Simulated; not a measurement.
**B on Ru(0001): change of the work function**

Wanted: Δφ(θ) for B/Ru(0001), starting from the fcc site.

Program: an electronic-structure code. Level of theory: plane-wave DFT, PBE, built-in PAW. Results are calculated unless marked as measured.

### Step 1. The structure

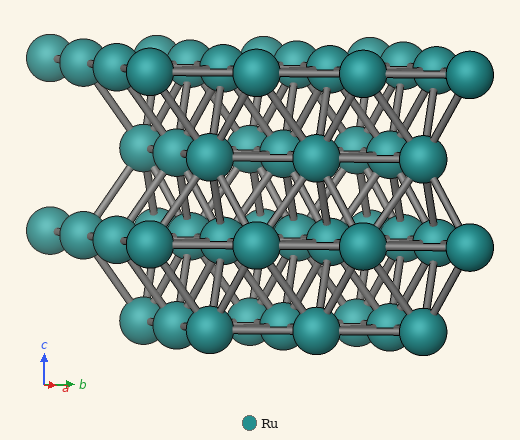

Start, viewed from the side, with the c axis up; ruthenium teal. 3×3×1 cells are drawn. Some periodic images of atoms are drawn too.

The cell holds 4 atoms: 4 Ru. Its edges and angles: a = 2.700 Å, b = 2.700 Å, c = 24.415 Å, α = 90.0°, β = 90.0°, γ = 60.0°. Vacuum lies along c.

### Step 2. The clean slab

The bare slab comes first, as the zero from which every change is counted. The two lowest layers are held at bulk places and the upper ones relax. The dipole correction removes the false field that a one-sided slab makes across the periodic vacuum, so each face gets a flat vacuum level of its own.

input.yaml reads:

```yaml
crystal:
  lattice:
    - [2.7, 0.0, 0.0]
    - [1.35, 2.3382685902, 0.0]
    - [0.0, 0.0, 24.4152]
  atoms:
    - { symbol: Ru, position: [0.6666666667, 0.6666666667, 0.3686228251] }
    - { symbol: Ru, position: [0.0, 0.0, 0.4562076084] }
    - { symbol: Ru, position: [0.6666666667, 0.6666666667, 0.5437923916] }
    - { symbol: Ru, position: [0.0, 0.0, 0.6313771749] }
kpoints:
  mp_grid: { grid: [12, 12, 1] }
hamiltonian:
  xc: pbe
scf:
  occupations: { method: fermi_dirac, width: 0.1 }
  convergence: { dr2_threshold: 1.0e-08 }
efield:
  axis: 3
  dipole_correction: true
  ramp_position: 0.97
  ramp_width: 0.06
relax:
  f_tol: 0.02
  max_steps: 60
  constraints: [{ sites: [0, 1] }]
output:
  write_potential: true
  write_density: true
  volumetric_format: npy
```

Launch:

```sh
$ dft run input.yaml --threads 4 --pin off --max-ram 16384MiB --backend cpu --events-out ev --progress --plain --runs-dir out
```

Numbers of over 12 decimals in the logs are rounded to 6 here.

Output:

```text
Engine: dft, aarch64-unknown-linux-gnu
Pseudopotentials: kind: paw
Pseudopotential: Ru, paw, valence charge 16, recommended cutoff 420 eV (normal), Ru.paw
Functional definition: PBE
  parameter kappa = 0.804
  parameter beta = 0.066725
  exchange = pbe_x(kappa = kappa, mu = beta*pi^2/3)
  correlation = pbe_c(beta = beta)
Crystal: 4 atoms, lattice volume = 154.141 Å³
Basis set: ecut = 420 eV, 3063 PW (Γ), exchange–correlation on 40×40×360 points (8 copies of the dense FFT grid, shifted against one another)
Bands: 39, of which v1, the nominal top of the filled ones, is band 32 counted from 1 (31 counted from 0)
Symmetry: 6 space group operations
k-points: 19 of 144 (time reversal used)
Non-local potential: Ru, projectors of the file, l = 0: 3, l = 1: 2, l = 2: 2, l = 3: 1
PAW form: soft (Blöchl's): semilocal exchange-correlation on the pseudo side does not see the compensation charge
PAW one-centre angular grid: Ru, 590 points (default); XC on 64 Gauss nodes
Initial density: superposition of atomic densities (neutral atoms: chi_scale 0, normalization atom), corrected by the library's trained network
Initial wavefunctions: pseudopotential atomic-orbital guess
Functional: x = pbe(κ = 0.804, μ = 0.219515), c = pbe(β = 0.066725)
SCF iter   1: F=—  HF=-23512.726011 eV  |F-HF|=—  |Δ(HF+E_count)|=         —  Δρ=8.02e-3  dr2=4.20e-1  ethr=1.77e-3  p=0.000 e·Å  D=2.55e-14 V/Å  ΔV_dip=-0.00 eV  dr2_dipole=4.18e-8  V_vac-E_F(+/−)=4.75/4.75 eV  ⟨swp⟩=7.4  Hψ=3258  notcnv=0
efield: sawtooth ramp at fractional position 0.9700 (set: `efield.ramp_position`, or a place that a band, a saddle search or an elastic batch's reference lends), width 0.0600; the density the first Hamiltonian is built on has a dipole p = 0.000 e·Å; the dipole correction subtracts the counter field D = 2.55e-14 V/Å, which shifts the + side's vacuum level by -0.00 eV against the − side's; the planar-averaged density in the ramp window peaks in size at 5.1e-6 e/Å³
preconditioner: auto → LDOS  [metal: Δε(μ)=0.040 eV  Ē_g=4.722 eV  σ=0.100 eV  W_gap=0.10  n_scr=18 (ndim 8)  ℏωp=16.9 eV  f_vac=0.584  D(μ)=4.50/eV (n_scr^D=16)  β→1.0]
SCF iter   2: F=—  HF=-23512.720745 eV  |F-HF|=—  |Δ(HF+E_count)|=   5.27e-3  Δρ=3.31e-3  dr2=3.80e-2  ethr=6.57e-4  p=-0.000 e·Å  D=-1.91e-5 V/Å  ΔV_dip=0.00 eV  dr2_dipole=4.73e-7  V_vac-E_F(+/−)=5.00/5.00 eV  ⟨swp⟩=1.5  Hψ=919  notcnv=0
SCF iter   3: F=—  HF=-23512.717886 eV  |F-HF|=—  |Δ(HF+E_count)|=   2.86e-3  Δρ=6.79e-4  dr2=8.55e-4  ethr=5.94e-5  p=-0.000 e·Å  D=-7.45e-6 V/Å  ΔV_dip=0.00 eV  dr2_dipole=3.12e-7  V_vac-E_F(+/−)=5.05/5.05 eV  ⟨swp⟩=2.0  Hψ=932  notcnv=0
SCF iter   4: F=—  HF=-23512.717814 eV  |F-HF|=—  |Δ(HF+E_count)|=   7.16e-5  Δρ=1.58e-4  dr2=1.09e-4  ethr=1.34e-6  p=-0.000 e·Å  D=-6.72e-6 V/Å  ΔV_dip=0.00 eV  dr2_dipole=3.71e-8  V_vac-E_F(+/−)=5.07/5.07 eV  ⟨swp⟩=2.1  Hψ=1171  notcnv=0
SCF iter   5: F=—  HF=-23512.717807 eV  |F-HF|=—  |Δ(HF+E_count)|=   7.22e-6  Δρ=5.25e-5  dr2=8.28e-6  ethr=1.71e-7  p=0.000 e·Å  D=1.09e-6 V/Å  ΔV_dip=-0.00 eV  dr2_dipole=6.52e-10  V_vac-E_F(+/−)=5.08/5.08 eV  ⟨swp⟩=2.2  Hψ=1114  notcnv=0
SCF iter   6: F=—  HF=-23512.717808 eV  |F-HF|=—  |Δ(HF+E_count)|=   7.84e-7  Δρ=2.85e-5  dr2=1.76e-6  ethr=1.29e-8  p=-0.000 e·Å  D=-2.98e-6 V/Å  ΔV_dip=0.00 eV  dr2_dipole=1.16e-11  V_vac-E_F(+/−)=5.09/5.09 eV  ⟨swp⟩=3.0  Hψ=1433  notcnv=0
SCF iter   7: F=—  HF=-23512.717807 eV  |F-HF|=—  |Δ(HF+E_count)|=   1.27e-7  Δρ=8.99e-6  dr2=2.28e-7  ethr=2.75e-9  p=0.000 e·Å  D=5.84e-8 V/Å  ΔV_dip=-0.00 eV  dr2_dipole=4.45e-11  V_vac-E_F(+/−)=5.09/5.09 eV  ⟨swp⟩=2.5  Hψ=1217  notcnv=0
SCF iter   8: F=—  HF=-23512.717808 eV  |F-HF|=—  |Δ(HF+E_count)|=   1.93e-7  Δρ=3.54e-6  dr2=2.81e-8  ethr=3.56e-10  p=-0.000 e·Å  D=-1.02e-7 V/Å  ΔV_dip=0.00 eV  dr2_dipole=1.70e-14  V_vac-E_F(+/−)=5.09/5.09 eV  ⟨swp⟩=2.8  Hψ=1346  notcnv=0
SCF iter   9: F=-23512.717808 eV  HF=-23512.717808 eV  |F-HF|=1.65e-9  |Δ(HF+E_count)|=   2.22e-8  Δρ=1.12e-6  dr2=1.93e-9  ethr=1.56e-11  p=-0.000 e·Å  D=-1.49e-7 V/Å  ΔV_dip=0.00 eV  dr2_dipole=2.06e-13  V_vac-E_F(+/−)=5.09/5.09 eV  ⟨swp⟩=10.6  Hψ=5507  notcnv=0
SCF 1 converged in 9 iterations: F = -23512.717808 eV  dr2 = 1.93e-9
  greatest PAW one-centre occupation: 0.998 electrons in one spin orbital (limit 2), on the Ru atom at site 3 (counted from 0), in its partial waves of l = 0
relax step   1: F+E_penalty+E_count = -23512.71780769 eV  Δ(F+E_penalty+E_count) = +0.000e0 eV  max|allowed force component| = 5.365e-1 eV/Å  Δτ_max = 0.0000 Å  (9 SCF iters, accepted)
Initial density: handed on by an earlier stage of this run
Initial wavefunctions: those handed on with the density
iter 1 solved again at ethr=2.79e-4 eV; its pass at ethr=3.10e-3 eV (dr2=1.79e-1 eV) is discarded
SCF iter   1: F=—  HF=-23512.732681 eV  |F-HF|=—  |Δ(HF+E_count)|=         —  Δρ=4.18e-3  dr2=1.61e-1  ethr=2.79e-4  p=-0.000 e·Å  D=-3.92e-8 V/Å  ΔV_dip=0.00 eV  dr2_dipole=5.05e-2  V_vac-E_F(+/−)=5.08/5.08 eV  ⟨swp⟩=1.4  Hψ=2246  notcnv=0
efield: sawtooth ramp at fractional position 0.9700 (set: `efield.ramp_position`, or a place that a band, a saddle search or an elastic batch's reference lends), width 0.0600; the density the first Hamiltonian is built on has a dipole p = -0.000 e·Å; the dipole correction subtracts the counter field D = -3.92e-8 V/Å, which shifts the + side's vacuum level by +0.00 eV against the − side's; the planar-averaged density in the ramp window peaks in size at 1.2e-6 e/Å³
preconditioner: auto → LDOS  [metal: Δε(μ)=0.011 eV  Ē_g=4.777 eV  σ=0.100 eV  W_gap=0.03  n_scr=18 (ndim 8)  ℏωp=16.9 eV  f_vac=0.589  D(μ)=4.80/eV (n_scr^D=18)  β→1.0]
SCF iter   2: F=—  HF=-23512.729634 eV  |F-HF|=—  |Δ(HF+E_count)|=   3.05e-3  Δρ=1.47e-3  dr2=8.73e-3  ethr=2.51e-4  p=0.001 e·Å  D=1.54e-3 V/Å  ΔV_dip=-0.04 eV  dr2_dipole=1.08e-3  V_vac-E_F(+/−)=5.04/5.07 eV  ⟨swp⟩=1.8  Hψ=865  notcnv=0
SCF iter   3: F=—  HF=-23512.729688 eV  |F-HF|=—  |Δ(HF+E_count)|=   5.40e-5  Δρ=1.46e-3  dr2=8.06e-3  ethr=1.36e-5  p=0.002 e·Å  D=1.78e-3 V/Å  ΔV_dip=-0.04 eV  dr2_dipole=1.74e-4  V_vac-E_F(+/−)=5.04/5.08 eV  ⟨swp⟩=2.9  Hψ=1565  notcnv=0
SCF iter   4: F=—  HF=-23512.727755 eV  |F-HF|=—  |Δ(HF+E_count)|=   1.93e-3  Δρ=1.69e-4  dr2=7.46e-5  ethr=1.26e-5  p=0.001 e·Å  D=1.75e-3 V/Å  ΔV_dip=-0.04 eV  dr2_dipole=2.30e-6  V_vac-E_F(+/−)=5.03/5.07 eV  ⟨swp⟩=2.4  Hψ=1137  notcnv=0
SCF iter   5: F=—  HF=-23512.727757 eV  |F-HF|=—  |Δ(HF+E_count)|=   2.03e-6  Δρ=6.38e-5  dr2=1.06e-5  ethr=1.17e-7  p=0.001 e·Å  D=1.73e-3 V/Å  ΔV_dip=-0.04 eV  dr2_dipole=2.00e-7  V_vac-E_F(+/−)=5.03/5.07 eV  ⟨swp⟩=3.2  Hψ=1576  notcnv=0
SCF iter   6: F=—  HF=-23512.727763 eV  |F-HF|=—  |Δ(HF+E_count)|=   5.90e-6  Δρ=2.64e-5  dr2=1.28e-6  ethr=1.66e-8  p=0.001 e·Å  D=1.75e-3 V/Å  ΔV_dip=-0.04 eV  dr2_dipole=6.23e-9  V_vac-E_F(+/−)=5.03/5.07 eV  ⟨swp⟩=2.3  Hψ=1096  notcnv=0
SCF iter   7: F=—  HF=-23512.727764 eV  |F-HF|=—  |Δ(HF+E_count)|=   6.93e-7  Δρ=6.73e-6  dr2=1.28e-7  ethr=2.01e-9  p=0.002 e·Å  D=1.77e-3 V/Å  ΔV_dip=-0.04 eV  dr2_dipole=1.80e-8  V_vac-E_F(+/−)=5.03/5.07 eV  ⟨swp⟩=3.2  Hψ=1481  notcnv=0
SCF iter   8: F=—  HF=-23512.727764 eV  |F-HF|=—  |Δ(HF+E_count)|=   1.54e-7  Δρ=2.57e-6  dr2=1.73e-8  ethr=2.01e-10  p=0.002 e·Å  D=1.76e-3 V/Å  ΔV_dip=-0.04 eV  dr2_dipole=5.74e-11  V_vac-E_F(+/−)=5.03/5.07 eV  ⟨swp⟩=2.6  Hψ=1265  notcnv=0
SCF iter   9: F=-23512.727764 eV  HF=-23512.727764 eV  |F-HF|=1.10e-8  |Δ(HF+E_count)|=   8.54e-8  Δρ=8.42e-7  dr2=1.45e-9  ethr=1.56e-11  p=0.002 e·Å  D=1.77e-3 V/Å  ΔV_dip=-0.04 eV  dr2_dipole=8.76e-11  V_vac-E_F(+/−)=5.03/5.07 eV  ⟨swp⟩=10.9  Hψ=5451  notcnv=0
SCF 2 converged in 9 iterations: F = -23512.727764 eV  dr2 = 1.45e-9
relax step   2: F+E_penalty+E_count = -23512.72776402 eV  Δ(F+E_penalty+E_count) = -9.956e-3 eV  max|allowed force component| = 2.640e-1 eV/Å  Δτ_max = 0.0631 Å  (9 SCF iters, accepted)
SCF iter   1: F=—  HF=-23512.732127 eV  |F-HF|=—  |Δ(HF+E_count)|=         —  Δρ=2.15e-3  dr2=4.13e-2  ethr=5.39e-4  p=0.002 e·Å  D=1.77e-3 V/Å  ΔV_dip=-0.04 eV  dr2_dipole=1.13e-2  V_vac-E_F(+/−)=5.03/5.08 eV  ⟨swp⟩=2.5  Hψ=1222  notcnv=0
efield: sawtooth ramp at fractional position 0.9700 (set: `efield.ramp_position`, or a place that a band, a saddle search or an elastic batch's reference lends), width 0.0600; the density the first Hamiltonian is built on has a dipole p = 0.002 e·Å; the dipole correction subtracts the counter field D = 1.77e-3 V/Å, which shifts the + side's vacuum level by -0.04 eV against the − side's; the planar-averaged density in the ramp window peaks in size at 1.5e-6 e/Å³
preconditioner: auto → LDOS  [metal: Δε(μ)=0.014 eV  Ē_g=4.748 eV  σ=0.100 eV  W_gap=0.03  n_scr=18 (ndim 8)  ℏωp=16.9 eV  f_vac=0.586  D(μ)=4.73/eV (n_scr^D=18)  β→1.0]
SCF iter   2: F=—  HF=-23512.731430 eV  |F-HF|=—  |Δ(HF+E_count)|=   6.97e-4  Δρ=7.28e-4  dr2=2.45e-3  ethr=6.45e-5  p=0.001 e·Å  D=1.56e-3 V/Å  ΔV_dip=-0.04 eV  dr2_dipole=5.81e-4  V_vac-E_F(+/−)=5.04/5.08 eV  ⟨swp⟩=1.3  Hψ=911  notcnv=0
SCF iter   3: F=—  HF=-23512.731343 eV  |F-HF|=—  |Δ(HF+E_count)|=   8.72e-5  Δρ=6.75e-4  dr2=1.60e-3  ethr=3.83e-6  p=0.001 e·Å  D=1.09e-3 V/Å  ΔV_dip=-0.03 eV  dr2_dipole=1.21e-4  V_vac-E_F(+/−)=5.05/5.07 eV  ⟨swp⟩=3.1  Hψ=1548  notcnv=0
SCF iter   4: F=—  HF=-23512.731020 eV  |F-HF|=—  |Δ(HF+E_count)|=   3.23e-4  Δρ=9.48e-5  dr2=2.67e-5  ethr=2.50e-6  p=0.001 e·Å  D=1.20e-3 V/Å  ΔV_dip=-0.03 eV  dr2_dipole=7.96e-8  V_vac-E_F(+/−)=5.05/5.07 eV  ⟨swp⟩=2.0  Hψ=1076  notcnv=0
SCF iter   5: F=—  HF=-23512.731020 eV  |F-HF|=—  |Δ(HF+E_count)|=   6.03e-7  Δρ=2.91e-5  dr2=1.95e-6  ethr=4.17e-8  p=0.001 e·Å  D=1.21e-3 V/Å  ΔV_dip=-0.03 eV  dr2_dipole=2.55e-7  V_vac-E_F(+/−)=5.04/5.07 eV  ⟨swp⟩=3.1  Hψ=1467  notcnv=0
SCF iter   6: F=—  HF=-23512.731025 eV  |F-HF|=—  |Δ(HF+E_count)|=   4.88e-6  Δρ=1.06e-5  dr2=2.20e-7  ethr=3.05e-9  p=0.001 e·Å  D=1.21e-3 V/Å  ΔV_dip=-0.03 eV  dr2_dipole=2.08e-9  V_vac-E_F(+/−)=5.05/5.07 eV  ⟨swp⟩=2.2  Hψ=1072  notcnv=0
SCF iter   7: F=—  HF=-23512.731026 eV  |F-HF|=—  |Δ(HF+E_count)|=   3.04e-7  Δρ=3.59e-6  dr2=4.54e-8  ethr=3.44e-10  p=0.001 e·Å  D=1.20e-3 V/Å  ΔV_dip=-0.03 eV  dr2_dipole=5.43e-9  V_vac-E_F(+/−)=5.05/5.07 eV  ⟨swp⟩=2.9  Hψ=1360  notcnv=0
SCF iter   8: F=-23512.731026 eV  HF=-23512.731026 eV  |F-HF|=2.10e-8  |Δ(HF+E_count)|=   4.07e-8  Δρ=1.12e-6  dr2=4.97e-9  ethr=1.56e-11  p=0.001 e·Å  D=1.20e-3 V/Å  ΔV_dip=-0.03 eV  dr2_dipole=1.47e-10  V_vac-E_F(+/−)=5.05/5.08 eV  ⟨swp⟩=10.9  Hψ=5658  notcnv=0
SCF 3 converged in 8 iterations: F = -23512.731026 eV  dr2 = 4.97e-9
relax step   3: F+E_penalty+E_count = -23512.73102571 eV  Δ(F+E_penalty+E_count) = -3.262e-3 eV  max|allowed force component| = 1.726e-2 eV/Å  Δτ_max = 0.0292 Å  (8 SCF iters, accepted)
NSCF: frozen V_eff on 19 k-points
the band table was solved once a step of the walk had ended and its energy, with any forces and stress, was formed, with the checks that follow a solve (3207 applications of the Hamiltonian). They found nothing against the state; the energy, forces and stress were not computed again (output.eigenvalues in the input reference)
WARN: The input density's exchange-correlation potential varies sharply where the density is thin. Do not read a vacuum level from v_tot or v_xc, or from such a field of the output density. On a cell that repeats whose density bears no net charge and no dipole along the vacuum's axis use v_es (v_loc + v_h of the components); under efield.dipole_correction with no amplitude use v_es + v_field, which holds any external [...]
SCF converged after 8 iterations
Free energy (F): -23512.731026 eV
Harris-Foulkes:  -23512.731026 eV  (|F-HF|=2.10e-8)
Internal energy: -23512.573717 eV  (E = F + TS)
E sigma→0 (E₀):  -23512.652371 eV
Entropy (-TS):   -0.157309 eV (-39.327 meV/atom)
Fermi energy:    5.070094 eV
Dipole field:    D = 0.001218 V/Å  (p = 0.001038 e·Å, saw-weighted, corrected)
Work function:   Φ+ = 5.0457 eV   Φ− = 5.0754 eV
Levels:          The Fermi level and band energies are counted from a zero that moves with the ramp; work functions are not
--- Per-component energies (eV) ---
  E_band       = -1382.396250
  E_kinetic    = 2053.424202
  E_local      = -108450.119539  (includes V_loc(G=0)·N_el)
  E_nonlocal   = 1374.134429
  E_hartree    = 52740.331170
  E_xc         = -759.224491
  E_vxc        = -952.769082  (∫ρ·V_xc dr)
  E_paw        = -13843.557206  (= ΣΔE_a)
  E_vpaw       = -887.740778  (= ΣTr[D̂ρ^β])
  E_aug_tail   = -0.000773  (compensation charges beyond the density's cutoff)
  E_efield     = 0.000001  (sawtooth field / dipole correction)
  E_vefield    = 0.000284  (∫n·V_field dr)
  E_ewald      = 43372.438490
  E_smearing   = -0.157309  (= −TS)
  E_closure    = -0.000000  (closes the sum)
  Σ components = -23512.731026   (vs F -23512.731026, Δ=0.00e0)
--- Forces (eV/Å), atoms counted from 1 ---
  atom   1  Ru     0.00000000    -0.00000000     0.47191100
  atom   2  Ru    -0.00000000     0.00000000    -0.45864794
  atom   3  Ru    -0.00000000    -0.00000000    -0.01725956
  atom   4  Ru    -0.00000000    -0.00000000     0.00398370
  max |Σ_I F_I| component: 1.28e-5 eV/Å
--- Band table (eV; the first three rows and the last of 19) ---
  k-point 0: bands = [... 28 lower, 3.1032, 3.1032, 3.3035, 4.2564, 4.2564, 5.1708, 5.2356, 5.2356, ... 3 higher]
  k-point 1: bands = [... 28 lower, 3.1352, 3.2707, 3.3655, 4.0857, 4.2001, 4.6895, 4.9614, 5.1771, ... 3 higher]
  k-point 2: bands = [... 28 lower, 3.2004, 3.4733, 3.6256, 3.7607, 4.0789, 4.3168, 4.8058, 5.0858, ... 3 higher]
  k-point 18: bands = [... 28 lower, 3.0217, 3.8651, 4.4540, 5.7029, 5.7380, 5.7613, 6.1990, 6.2368, ... 3 higher]
--- Relaxed structure (3 steps of the walk, 3 accepted, 0 SCFs on fresh bases) ---
  F+E_penalty+E_count = -23512.73102571 eV   max|allowed force component| = 1.726e-2 eV/Å
  atoms:
    - { symbol: Ru, position: [0.666667, 0.666667, 0.3686228251] }
    - { symbol: Ru, position: [0.0, 0.0, 0.456208] }
    - { symbol: Ru, position: [0.666667, 0.666667, 0.544587] }
    - { symbol: Ru, position: [-1.39364845673726e-18, 0, 0.629989] }
```

The job ended after 9.3 s (4 threads of Arm Neoverse V1, shared host; peak memory 0.46 GiB).

Step by step:

| step | energy less that of the first step (eV) | largest force component (eV/Å) |
| --- | --- | --- |
| 1 | 0.0000 | 0.5365 |
| 2 | -0.0100 | 0.2640 |
| 3 | -0.0132 | 0.0173 |

The run keeps the 6 symmetry operations that it works with, so distortions that break them were not tested.

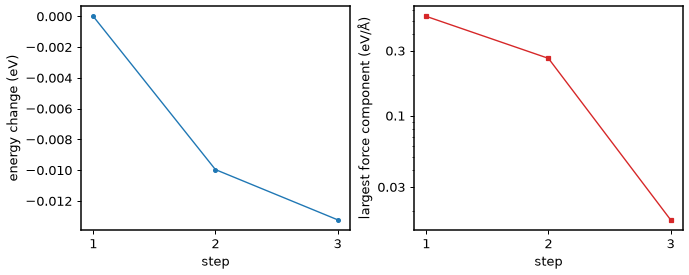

Energy and largest force along the relaxation.

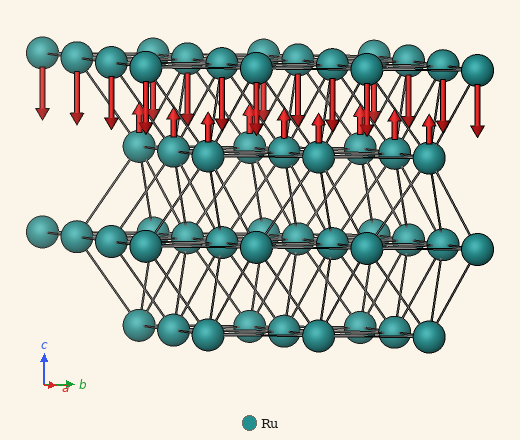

Displacements in the relaxation, exaggerated; the longest in the cell stands for 0.03 Å. 3×3×1 cells are drawn. Some periodic images of atoms are drawn too.

The atoms that moved most (Å):

| atom | dx | dy | dz | length |
| --- | --- | --- | --- | --- |
| Ru4 | 0.000 | 0.000 | -0.034 | 0.034 |
| Ru3 | 0.000 | 0.000 | 0.019 | 0.019 |

The relaxed structure:

```xyz
4
Lattice="2.7000 0.0000 0.0000 1.3500 2.3383 0.0000 0.0000 0.0000 24.4152" Properties=species:S:1:pos:R:3
Ru    2.7000    1.5588    9.0000
Ru    0.0000    0.0000   11.1384
Ru    2.7000    1.5588   13.2962
Ru    0.0000    0.0000   15.3813
```

Numbers from this step:

```yaml
energy_at_zero_smearing: -23512.6524 eV
work_function_upper_face: 5.046 eV
work_function_lower_face: 5.075 eV
dipole_along_the_normal: 0.001038 e·Å
step_between_the_vacuum_levels: -0.02975 eV
```

Running mean over 2.138 Å of the planar mean; the ramp of the sawtooth is left out. The electron's electrostatic potential energy less the Fermi level by z:

| z (Å) | electron's electrostatic potential energy less the Fermi level (eV) |
| --- | --- |
| 4 | 5.07 |
| 6 | 4.98 |
| 8 | -6.27 |
| 10 | -14.6 |
| 12 | -14.6 |
| 14 | -15.4 |
| 16 | -11.4 |
| 18 | 4.81 |
| 20 | 5.04 |

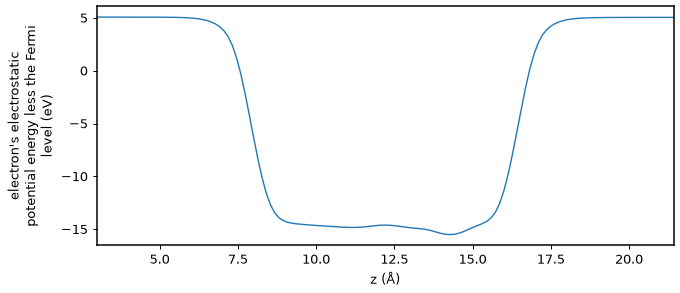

Electron's electrostatic potential energy less the Fermi level against z.

The relaxation took 3 steps and lowered the energy by 0.013 eV; the largest force on the free atoms ends at 0.017 eV/Å.

The work function of the upper face is 5.05 eV.

(Part 1 of 4 ends here.)

[Logs are printed without paths, hosts, clocks, repeated set-up lines and the standing remarks that a program may print on its own settings, such as how far it seeks lower states.]

[Hosts, paths, dates, database ids (printed as entryN), source tags and the programs' standing remarks are cut or masked in the printed files.]

[Maps of the electrostatic potential energy from the program leave out the sawtooth potential of an applied field or a dipole correction, so their vacuum need not be flat; planar profiles and work functions include it.]
